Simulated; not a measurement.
# What passes: linear Bi chain; one atom moved sideways, not relaxed

The transmission of a linear Bi chain; one atom moved sideways, not relaxed, at zero bias (PBE). The grey steps count the channels that the perfect lead has open at each energy, the most that could pass. Spin–orbit coupling is left out, which changes the bands of Bi strongly. Both spins are treated alike.

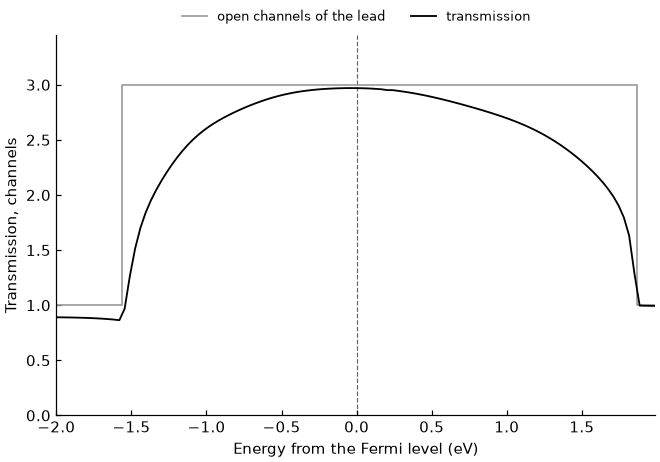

At the Fermi level the lead offers three channels for each spin, of which 2.97 get through. That makes a conductance of 2.97 G₀ (G₀ = 2e²/h). From −0.6 to 0.6 eV over 95 % of what the lead offers passes. The leads are straight, evenly spaced chains, which a free chain of such atoms needn't be. Between the leads the chain isn't straight: an atom stands 0.8 Å off the axis.

Unless a measurement is named, the values are calculated.

The run (SCF, transmission and DOS, PBE, Bi, 12 atoms, k-mesh 1×1×4, cutoff 420 eV) took 51 s on 4 threads of Arm Neoverse V1, shared host.
